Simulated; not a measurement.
# The band structure of honeycomb SiC 4 layers in an electric field

Honeycomb SiC 4 layers; a = 3.151 Å in the plane. A PBE calculation by the program (a plane-wave cutoff of 420 eV and 18 × 18 × 1 k-points). The field stands at right angles to the layer. Each panel has its zero at its own valence-band top.

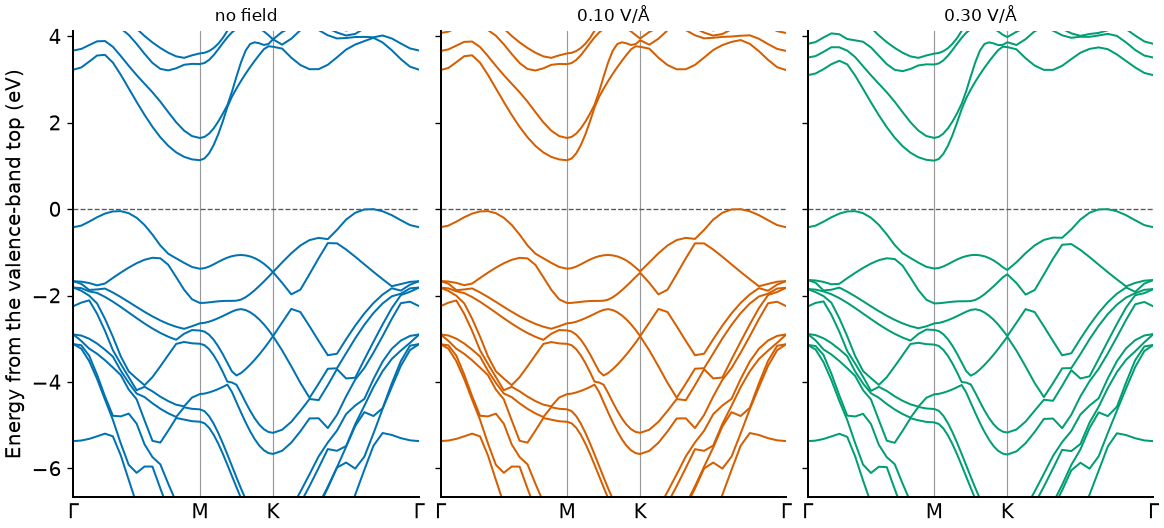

| field | gap on the path (eV) | smallest vertical gap (eV) | valence top | conduction bottom |
| --- | --- | --- | --- | --- |
| no field | 1.13 | 2.45 | between Γ and K (about 31 % of the way from Γ) | M |
| 0.10 V/Å | 1.13 | 2.45 | between Γ and K (about 31 % of the way from Γ) | M |
| 0.30 V/Å | 1.12 | 2.44 | between Γ and K (about 31 % of the way from Γ) | M |

The gap on this path changes by less than 0.02 eV. PBE as a rule gives too small a gap, so the measured one is probably larger.

Run times and hardware (PBE-D3(BJ), SiC, 8 atoms, k-mesh 18×18×1, cutoff 420 eV), all on 2 threads of Arm Neoverse N1, shared host:

| run | runs | wall time |
| --- | --- | --- |
| SCF, bands and DOS | 1 | 37 s |
| SCF and bands | 2 | 43 s each |
